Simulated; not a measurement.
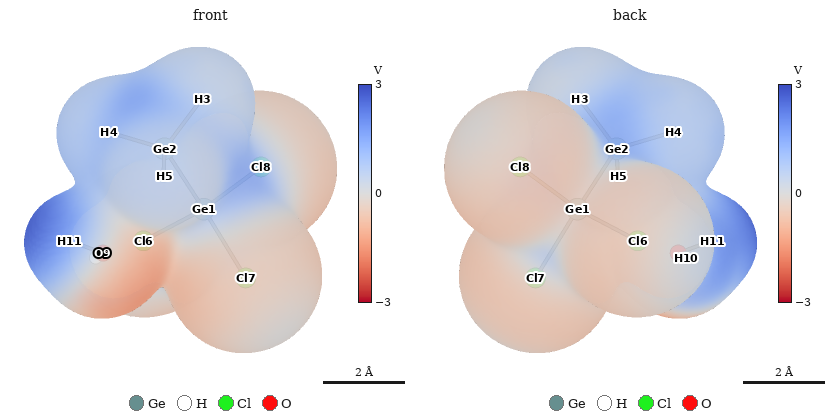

*Cl3Ge2H3···H2O. The molecular electrostatic potential painted on the density surface at 0.002 e/bohr³, seen from the front and from behind; red is negative and blue positive.*

These are results of an electronic-structure code, RKS PBE/def2-SVP, not measurements.

The calculation's input:

```
crystal:
  periodic: [false, false, false]
  atoms:
    - { symbol: Ge, position_ang: [-0.227642, -0.142336, 0.129887] }
    - { symbol: Ge, position_ang: [-0.194927, -0.040807, 2.53818] }
    - { symbol: H, position_ang: [-1.204362, -1.091918, 3.074151] }
    - { symbol: H, position_ang: [1.22665, -0.424954, 3.02122] }
    - { symbol: H, position_ang: [-0.594517, 1.371499, 3.01764] }
    - { symbol: Cl, position_ang: [1.792034, -0.426915, -0.713121] }
    - { symbol: Cl, position_ang: [-1.143786, 1.545511, -0.876625] }
    - { symbol: Cl, position_ang: [-1.329252, -1.910143, -0.533564] }
    - { symbol: O, position_ang: [1.516797, 1.973832, 1.27326] }
    - { symbol: H, position_ang: [2.206039, 1.40985, 0.863282] }
    - { symbol: H, position_ang: [1.716566, 1.923182, 2.24029] }
basis:
  gaussian: { orbitals: def2-SVP }
hamiltonian:
  xc: pbe
relax:
  f_tol: 0.03
  max_steps: 50
output:
  orbitals: {}
```

Command:

```sh
dft run input.yaml --threads 4 --pin off --max-ram 5120MiB --backend cpu --events-out ev --progress --plain --runs-dir out
```

The fields are those of the run's last geometry, not of the input's.

### Where is the surface potential most negative and most positive?

The most negative region (about −1.4 V) lies over O9, the most positive (about +2.5 V) over H11. O9 is a likely acceptor of a hydrogen bond.

Time and hardware: the PBE/def2-SVP relaxation behind this (11 atoms in its input) took 8.8 s of wall time on 4 threads of AMD EPYC 9R45 (Zen 5), with a peak memory of 0.29 GiB. The host was shared, so the time is rough. The program was a development build.
